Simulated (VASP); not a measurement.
**AlN (F-43m) under a change of volume**

Strain engineering needs slopes: what does a change of volume do to the lattice and the band edges of AlN?

Main program and level: VASP 6.6.1; LDA; plane waves and PAW (Al, N); cell typed or built by script, in the first sound run; inputs show where later runs differ.

## 1. The structure

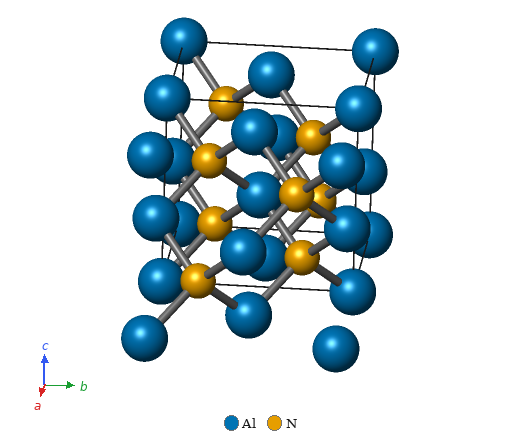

Start, viewed slightly off an axis; aluminium blue, nitrogen orange. 2×1×1 cells are drawn. This picture shows the conventional cell, with its axes. Bonds to atoms that aren't drawn are left out. Some periodic images of atoms are drawn too.

Coordinates:

```xyz
2
Lattice="0.0000 2.1900 2.1900 2.1900 0.0000 2.1900 2.1900 2.1900 0.0000" Properties=species:S:1:pos:R:3 pbc="T T T"
Al    0.0000    0.0000    0.0000
N     1.0950    1.0950    1.0950
```

## 2. Relax the crystal, LDA

The series starts from the cell that this level prefers, so that zero strain is near zero stress.

This step took 2 runs in a row; the last is shown.

Level: LDA; plane waves and PAW (Al, N); cell typed or built by script.

Contents of INCAR:

```
SYSTEM = AlN
PREC = Accurate
ENCUT = 600
EDIFF = 1E-07
NELM = 120
ISMEAR = 0
SIGMA = 0.02
LREAL = .FALSE.
ALGO = Normal
GGA = CA
NBANDS = 10
LASPH = .TRUE.
LORBIT = 11
LWAVE = .FALSE.
LCHARG = .FALSE.
KPAR = 12
IBRION = 2
NSW = 40
ISIF = 3
EDIFFG = -0.005
POTIM = 0.4
```

Contents of POSCAR:

```
AlN
1.0
    0.0000000000      2.1729629977      2.1729629977
    2.1729629977      0.0000000000      2.1729629977
    2.1729629977      2.1729629977      0.0000000000
Al N
1 1
Direct
    0.0000000000      0.0000000000      0.0000000000
    0.2500000000      0.2500000000      0.2500000000
```

Contents of KPOINTS:

```
Automatic mesh
0
Gamma
12 12 12
0 0 0
```

The projector-augmented-wave data sets are Al and N (LDA family, release 64).

Run with:

```bash
> mpirun -np 12 vasp_std
```

The log of the run:

```text
[banner, memory and clock lines left out]
running   12 mpi-ranks, on    1 nodes
[...]
|                                                                             |
|           W    W    AA    RRRRR   N    N  II  N    N   GGGG   !!!           |
|           W    W   A  A   R    R  NN   N  II  NN   N  G    G  !!!           |
|           W    W  A    A  R    R  N N  N  II  N N  N  G       !!!           |
|           W WW W  AAAAAA  RRRRR   N  N N  II  N  N N  G  GGG   !            |
|           WW  WW  A    A  R   R   N   NN  II  N   NN  G    G                |
|           W    W  A    A  R    R  N    N  II  N    N   GGGG   !!!           |
|                                                                             |
|     For optimal performance we recommend to set                             |
|       NCORE = 2 up to number-of-cores-per-socket                            |
|     NCORE specifies how many cores store one orbital (NPAR=cpu/NCORE).      |
|     This setting can greatly improve the performance of VASP for DFT.       |
[...]
|     Unfortunately you need to use the default for GW and RPA                |
|     calculations (for HF NCORE is supported but not extensively tested      |
|     yet).                                                                   |
|                                                                             |

 LDA part: xc-table for (Slater(with rela. corr.)+CA(PZ))
 , standard interpolation
 POSCAR, INCAR and KPOINTS ok, starting setup
[...]
entering main loop
       N       E                     dE             d eps       ncg     rms          rms(c)
DAV:   1     0.121295161562E+02    0.12130E+02   -0.44324E+03  1456   0.769E+02
DAV:   2    -0.180827623717E+02   -0.30212E+02   -0.29360E+02  1794   0.139E+02
DAV:   3    -0.189339140754E+02   -0.85115E+00   -0.85003E+00  1774   0.232E+01
DAV:   4    -0.189373993829E+02   -0.34853E-02   -0.34851E-02  1628   0.172E+00
[...]
DAV:  10    -0.163761952242E+02   -0.19680E-04   -0.63420E-05  1566   0.609E-02    0.412E-02
DAV:  11    -0.163761938755E+02    0.13486E-05   -0.13174E-06  1622   0.881E-03    0.811E-03
DAV:  12    -0.163761938750E+02    0.57253E-09   -0.33902E-08   886   0.159E-03
   1 F= -.16376194E+02 E0= -.16376194E+02  d E =-.163762E+02
[...]
reached required accuracy - stopping structural energy minimisation
```

It took 1.8 s on 12 MPI ranks of Intel Xeon 6975P-C (Granite Rapids), shared host; peak memory 1.7 GiB.

Lines that name or quote the potential files are left out of all logs, and their timing lines are given in words.

OUTCAR, selected parts (step 2):

```text
  Total        0.0012619      0.0012619      0.0012619      0.0000000      0.0000000      0.0000000
  in kB        0.0985223      0.0985223      0.0985223      0.0000000      0.0000000      0.0000000
  external PRESSURE =       0.0985223 kB  Pullay stress =       0.0000000 kB

 POSITION                                       TOTAL-FORCE (eV/Angst)
 -----------------------------------------------------------------------------------
      0.00000      0.00000      0.00000        -0.000000      0.000000     -0.000000
      1.08648      1.08648      1.08648         0.000000     -0.000000      0.000000
 -----------------------------------------------------------------------------------
    total drift:                               -0.000000     -0.000000     -0.000000

  FREE ENERGIE OF THE ION-ELECTRON SYSTEM (eV)
  ---------------------------------------------------
  free  energy   TOTEN  =       -16.3761938750 eV

  energy  without entropy=      -16.3761938750  energy(sigma->0) =      -16.37619387

 reached required accuracy - stopping structural energy minimisation

[... 3 further parts left out ...]
[key lines of the parts left out:]
E-fermi :   6.0464
```

Numbers from this step:

| Item | Value |
| --- | --- |
| energy(sigma→0) of the program | -16.3762 eV |
| stress, compression positive | xx, yy, zz 0.01, 0.01, 0.01 GPa |
| volume | 20.520 Å³ |
| ionic steps | 1 |

## 3. Relax at fixed volume, LDA

One member in full: the volume is scaled by 1.015, and the cell is held.

Level: LDA; plane waves and PAW (Al, N); cell typed or built by script.

Changes to INCAR since step 2:

```diff
@@ -15,7 +15,8 @@
 LCHARG = .FALSE.
-KPAR = 12
+KPAR = 3
 IBRION = 2
 NSW = 40
-ISIF = 3
-EDIFFG = -0.005
+ISIF = 2
+EDIFFG = -0.004
 POTIM = 0.4
+MAXMIX = 40
```

Contents of POSCAR:

```
AlN
1.0
    0.0000000000      2.1837739368      2.1837739368
    2.1837739368      0.0000000000      2.1837739368
    2.1837739368      2.1837739368      0.0000000000
Al N
1 1
Direct
    0.0000000000      0.0000000000      0.0000000000
    0.2500000000      0.2500000000      0.2500000000
```

KPOINTS is that of step 2.

Run with:

```bash
> mpirun -np 3 vasp_std
```

The log of the run:

```text
[banner, memory and clock lines left out]
running    3 mpi-ranks, on    1 nodes
[...]
LDA part: xc-table for (Slater(with rela. corr.)+CA(PZ))
 , standard interpolation
 POSCAR, INCAR and KPOINTS ok, starting setup
[...]
entering main loop
       N       E                     dE             d eps       ncg     rms          rms(c)
DAV:   1     0.104866431298E+02    0.10487E+02   -0.44270E+03  1464   0.766E+02
DAV:   2    -0.180466393440E+02   -0.28533E+02   -0.27762E+02  1718   0.138E+02
DAV:   3    -0.188986516868E+02   -0.85201E+00   -0.85074E+00  1746   0.232E+01
DAV:   4    -0.189021791685E+02   -0.35275E-02   -0.35273E-02  1626   0.175E+00
[...]
DAV:  10    -0.163735910667E+02   -0.19558E-04   -0.66649E-05  1566   0.628E-02    0.413E-02
DAV:  11    -0.163735896018E+02    0.14650E-05   -0.13537E-06  1620   0.918E-03    0.857E-03
DAV:  12    -0.163735895959E+02    0.58270E-08   -0.35182E-08   888   0.165E-03
   1 F= -.16373590E+02 E0= -.16373590E+02  d E =-.163736E+02
[...]
reached required accuracy - stopping structural energy minimisation
```

It took 3.4 s on 3 MPI ranks; peak memory 0.4 GiB.

Parts of OUTCAR (step 3):

```text
  Total       -0.3967352     -0.3967352     -0.3967352      0.0000000      0.0000000      0.0000000
  in kB      -30.5181528    -30.5181528    -30.5181528      0.0000000      0.0000000      0.0000000
  external PRESSURE =     -30.5181528 kB  Pullay stress =       0.0000000 kB

 POSITION                                       TOTAL-FORCE (eV/Angst)
 -----------------------------------------------------------------------------------
      0.00000      0.00000      0.00000        -0.000000     -0.000000     -0.000000
      1.09189      1.09189      1.09189         0.000000      0.000000      0.000000
 -----------------------------------------------------------------------------------
    total drift:                               -0.000000     -0.000000     -0.000000

  FREE ENERGIE OF THE ION-ELECTRON SYSTEM (eV)
  ---------------------------------------------------
  free  energy   TOTEN  =       -16.3735895959 eV

  energy  without entropy=      -16.3735895959  energy(sigma->0) =      -16.37358960

[... 2 parts as in an earlier step ...]

[... 2 further parts left out ...]
[key lines of the parts left out:]
E-fermi :   5.8466
```

Read from the output:

| Quantity | Value |
| --- | --- |
| energy(sigma→0) of the program | -16.3736 eV |
| stress, compression positive | xx, yy, zz -3.05, -3.05, -3.05 GPa |
| ionic steps | 1 |

## 4. Band edges, TB-mBJ with spin-orbit coupling

Short lines in KPOINTS_OPT sample the zone centre along and across the axis, for masses, and the other valleys.

Level: TB-mBJ, spin-orbit coupling; plane waves and PAW (Al, N); cell typed or built by script.

Contents of INCAR:

```
SYSTEM = AlN
PREC = Accurate
ENCUT = 600
EDIFF = 1E-06
NELM = 150
ISMEAR = 0
SIGMA = 0.02
LREAL = .FALSE.
ALGO = Normal
METAGGA = MBJ
LASPH = .TRUE.
LNONCOLLINEAR = .TRUE.
MAGMOM = 0 0 0 0 0 0
NBANDS = 18
GGA_COMPAT = .FALSE.
LSORBIT = .TRUE.
LWAVE = .FALSE.
LCHARG = .FALSE.
KPAR = 3
```

POSCAR is that of step 3.

Contents of KPOINTS:

```
Automatic mesh
0
Gamma
9 9 9
0 0 0
```

Contents of KPOINTS_OPT:

```
Line mode
6
Line-mode
Reciprocal
  0.00000000   0.00000000   0.00000000
  0.01737792   0.01737792   0.00000000

  0.00000000   0.00000000   0.00000000
  0.00000000  -0.01737792  -0.01737792

  0.31000000   0.31000000   0.00000000
  0.50000000   0.50000000   0.00000000

  0.00000000   0.31000000   0.31000000
  0.00000000   0.50000000   0.50000000

  0.45000000   0.45000000   0.45000000
  0.50000000   0.50000000   0.50000000

  0.45000000   0.00000000   0.00000000
  0.50000000   0.00000000   0.00000000

  0.42500000   0.42500000   0.00000000
  0.42500000   0.44237792   0.01737792

  0.50000000   0.50000000   0.50000000
  0.48771195   0.51228805   0.50000000
```

Run with:

```bash
> mpirun -np 3 vasp_ncl
```

The log of the run:

```text
[banner, memory and clock lines left out]
running    3 mpi-ranks, on    1 nodes
[...]
|                                                                             |
|               ----> ADVICE to this user running VASP <----                  |
|                                                                             |
|     You enforced a specific xc type in the INCAR file but a different       |
|     [... a line on the potential file left out ...]
|     I HOPE YOU KNOW WHAT YOU ARE DOING!                                     |
|                                                                             |

 LDA part: xc-table for (None), standard interpolation
 POSCAR, INCAR and KPOINTS ok, starting setup
[...]
entering main loop
       N       E                     dE             d eps       ncg     rms          rms(c)
DAV:   1     0.178665634511E+02    0.17867E+02   -0.38427E+03  1996   0.870E+02
DAV:   2    -0.206746789026E+02   -0.38541E+02   -0.35210E+02  2600   0.180E+02
DAV:   3    -0.224103737922E+02   -0.17357E+01   -0.17269E+01  2302   0.362E+01
DAV:   4    -0.224185206050E+02   -0.81468E-02   -0.81460E-02  2116   0.297E+00
[...]
DAV:  64    -0.167162028447E+02    0.50788E-05   -0.88208E-12  1018   0.304E-05    0.942E-06
DAV:  65    -0.167161998179E+02    0.30269E-05   -0.78821E-12  1018   0.287E-05    0.763E-06
DAV:  66    -0.167161993070E+02    0.51084E-06   -0.60477E-13  1018   0.147E-05
   1 F= -.16716199E+02 E0= -.16716199E+02  d E =-.778689E-24  mag=     0.0000     0.0000     0.0000
 Start KPOINTS_OPT (optional k-point list driver)
k-point batch [1-48\48]
       N       E                     dE             ncg
DAV:   1     0.237435272274E+04   -0.96794E+04     1736
DAV:   2     0.540747887118E+03   -0.18336E+04     2340
DAV:   3     0.469338633656E+03   -0.71409E+02     1972
DAV:   4     0.468919090101E+03   -0.41954E+00     1884
DAV:   5     0.468914596334E+03   -0.44938E-02     1926
DAV:   6     0.468914519584E+03   -0.76750E-04     1906
DAV:   7     0.468914518012E+03   -0.15721E-05     1718
DAV:   8     0.468914517901E+03   -0.11071E-06     1070
```

Elapsed: 1.9 min, on 3 MPI ranks; peak memory 0.91 GiB; 5.5 min of CPU time.

From OUTCAR (step 4):

```text
  LATTYP: Found a face centered cubic cell.
 ALAT       =     4.3675478736

 Subroutine GETGRP returns: Found 24 space group operations
 (whereof 24 operations were pure point group operations)

The static configuration has the point symmetry T_d .

 Found     55 irreducible k-points:

   k-points           NKPTS =     55   k-points in BZ     NKDIM =     55   number of bands    NBANDS=     18

   dimension x,y,z NGX =    28 NGY =   28 NGZ =   28
   dimension x,y,z NGXF=    56 NGYF=   56 NGZF=   56

   ENCUT  =  600.0 eV  44.10 Ry    6.64 a.u.   6.17  6.17  6.17*2*pi/ulx,y,z

   NELECT =       8.0000    total number of electrons

 E-fermi :   6.1502

 k-point     1 :       0.0000    0.0000    0.0000
  band No.  band energies     occupation
    ...
      4       5.9981      1.00000
      5       6.0158      1.00000
      6       6.0158      1.00000
      7       6.0158      1.00000
      8       6.0158      1.00000
      9      11.3399      0.00000
     10      11.3399      0.00000
     11      19.6578      0.00000
     12      19.6578      0.00000
     13      19.7055      0.00000
    ...

 k-point     2 :       0.1111    0.0000    0.0000
  band No.  band energies     occupation
    ...
      4       5.1394      1.00000
      5       5.9400      1.00000
      6       5.9400      1.00000
      7       5.9521      1.00000
      8       5.9521      1.00000
      9      12.0729      0.00000
     10      12.0729      0.00000
     11      19.2647      0.00000
     12      19.2647      0.00000
     13      19.8639      0.00000
    ...

  Total       20.7885292     20.7885292     20.7885292      0.0000000      0.0000000      0.0000000
  in kB     1599.1209603   1599.1209603   1599.1209603      0.0000000      0.0000000      0.0000000
  external PRESSURE =    1599.1209603 kB  Pullay stress =       0.0000000 kB

 POSITION                                       TOTAL-FORCE (eV/Angst)
 -----------------------------------------------------------------------------------
      0.00000      0.00000      0.00000         0.000000      0.000000      0.000000
      1.09189      1.09189      1.09189        -0.000000     -0.000000     -0.000000
 -----------------------------------------------------------------------------------
    total drift:                               -0.000001     -0.000001     -0.000001

  FREE ENERGIE OF THE ION-ELECTRON SYSTEM (eV)
  ---------------------------------------------------
  free  energy   TOTEN  =       -16.7161993070 eV

  energy  without entropy=      -16.7161993070  energy(sigma->0) =      -16.71619931

 Spin-Orbit-Coupling matrix elements
 Ion:    1  E_soc:     -0.0000873
 Ion:    2  E_soc:     -0.0000476

[... 1 part as in an earlier step ...]

[... 7 further parts left out ...]
```

## 5. Band edges, r2SCAN with spin-orbit coupling

Short lines in KPOINTS_OPT sample the zone centre along and across the axis, for masses, and the other valleys.

Level: r2SCAN, spin-orbit coupling; plane waves and PAW (Al, N); cell typed or built by script.

Changes to INCAR since step 4:

```diff
@@ -4,3 +4,3 @@
 EDIFF = 1E-06
-NELM = 150
+NELM = 100
 ISMEAR = 0
@@ -9,3 +9,3 @@
 ALGO = Normal
-METAGGA = MBJ
+METAGGA = R2SCAN
 LASPH = .TRUE.
```

POSCAR is that of step 4.

KPOINTS is that of step 4.

KPOINTS_OPT is that of step 4.

Run with:

```bash
> mpirun -np 3 vasp_ncl
```

The log of the run:

```text
[banner, memory and clock lines left out]
running    3 mpi-ranks, on    1 nodes
[...]
[... a notice as in an earlier step ...]

 LDA part: xc-table for (None), standard interpolation
 POSCAR, INCAR and KPOINTS ok, starting setup
[...]
entering main loop
       N       E                     dE             d eps       ncg     rms          rms(c)
DAV:   1    -0.220823805573E+02   -0.22082E+02   -0.39267E+03  1996   0.895E+02
DAV:   2    -0.606905742540E+02   -0.38608E+02   -0.35171E+02  2602   0.184E+02
DAV:   3    -0.624366075914E+02   -0.17460E+01   -0.17369E+01  2350   0.366E+01
DAV:   4    -0.624465181644E+02   -0.99106E-02   -0.99094E-02  2142   0.332E+00
[...]
DAV:  12    -0.580170558421E+02    0.14296E-05   -0.30225E-06  2022   0.172E-02    0.113E-02
DAV:  13    -0.580170587011E+02   -0.28590E-05   -0.13920E-06  2010   0.143E-02    0.730E-04
DAV:  14    -0.580170587562E+02   -0.55041E-07   -0.93041E-08  1034   0.293E-03
   1 F= -.58017059E+02 E0= -.58017059E+02  d E =-.170084E-19  mag=     0.0000     0.0000     0.0000
 Start KPOINTS_OPT (optional k-point list driver)
k-point batch [1-48\48]
       N       E                     dE             ncg
DAV:   1     0.221886530021E+04   -0.98349E+04     1736
DAV:   2     0.384922089714E+03   -0.18339E+04     2342
DAV:   3     0.307902190736E+03   -0.77020E+02     2000
DAV:   4     0.307400382408E+03   -0.50181E+00     1894
DAV:   5     0.307394063277E+03   -0.63191E-02     2032
DAV:   6     0.307393937649E+03   -0.12563E-03     1882
DAV:   7     0.307393934635E+03   -0.30138E-05     1882
DAV:   8     0.307393934486E+03   -0.14938E-06     1106
```

Wall time 94 s (3 MPI ranks); peak memory 0.87 GiB.

From OUTCAR (step 5):

```text
  Total       -0.0890118     -0.0890118     -0.0890118      0.0000000     -0.0000000      0.0000000
  in kB       -6.8470769     -6.8470769     -6.8470769      0.0000000     -0.0000000      0.0000000
  external PRESSURE =      -6.8470769 kB  Pullay stress =       0.0000000 kB

 POSITION                                       TOTAL-FORCE (eV/Angst)
 -----------------------------------------------------------------------------------
      0.00000      0.00000      0.00000         0.000000      0.000000      0.000000
      1.09189      1.09189      1.09189        -0.000000     -0.000000     -0.000000
 -----------------------------------------------------------------------------------
    total drift:                                0.000000      0.000000      0.000000

  FREE ENERGIE OF THE ION-ELECTRON SYSTEM (eV)
  ---------------------------------------------------
  free  energy   TOTEN  =       -58.0170587562 eV

  energy  without entropy=      -58.0170587562  energy(sigma->0) =      -58.01705876

[... 2 parts as in an earlier step ...]

[... 1 further part left out ...]
[key lines of the parts left out:]
E-fermi :   5.8250
```

This run gave:

```
energy(sigma→0) of the program : -58.0171 eV
stress, compression positive   : xx, yy, zz -0.68, -0.68, -0.68 GPa
```

The run ends at a pressure of -0.68 GPa.

(Continued in part 2 of 2.)

[Lines on the potential files, build, host, timing and source positions are cut from VASP's logs without a mark.]

[Logs are printed without paths, hosts, clocks, repeated set-up lines and the standing remarks that a program may print on its own settings, such as how far it seeks lower states.]

[Hosts, paths, dates, database ids (printed as entryN), source tags and the programs' standing remarks are cut or masked in the printed files.]

[In band tables of VASP the shares of atoms and orbitals are scaled to a sum of 1 inside the atoms' spheres.]
